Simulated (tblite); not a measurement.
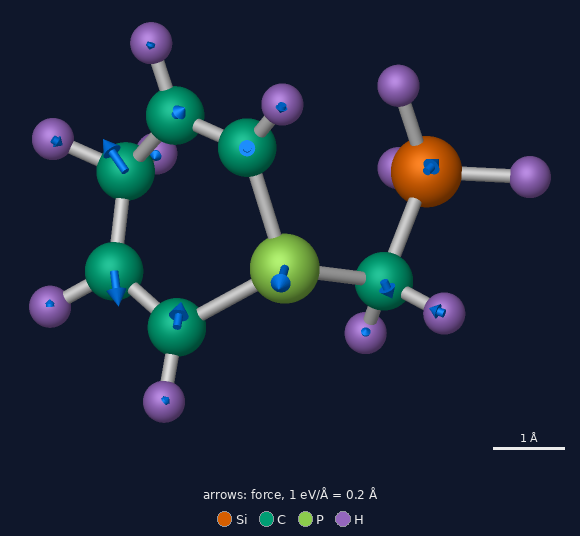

Starting geometry of C6H11PSi with the computed forces as blue arrows. Style: ball-and-stick. Shown at a tilt.

All numbers below come from GFN2-xTB geometry optimisation, gas phase in tblite 0.8.0. 

**What follows when this structure is relaxed?**

It isn't relaxed: the largest force vector, on the P atom, is 3.98 eV/Å. The final displacements have little in common with the starting forces (cosine between the two patterns 0.10). The atom that moves furthest after the best rigid fit is an H atom (1.87 Å). Largest moves by element: H 1.87 Å, C 0.98 Å, Si 0.49 Å, P 0.28 Å. Near-neighbour distances that change, for instance: C–Si 1.850 → 1.906 Å, C–C 1.448 → 1.500 Å, C–P 1.815 → 1.859 Å, C–H 1.135 → 1.097 Å. Bond angles that change, for instance: C–P–C 115.6° → 100.4°, C–P–C 113.9° → 100.3°, C–P–C 103.9° → 96.0°. Among other motions, torsion angles change about C–P by about 55°, C–Si by about 45°. Over 166 geometry steps the energy falls by 123.3 kJ/mol.

Timing: the GFN2-xTB geometry optimisation behind this (19 atoms in its input) took 1.2 s on one thread of Arm Neoverse V2, with a peak memory of 0.18 GiB. The host was shared, so the time is rough.
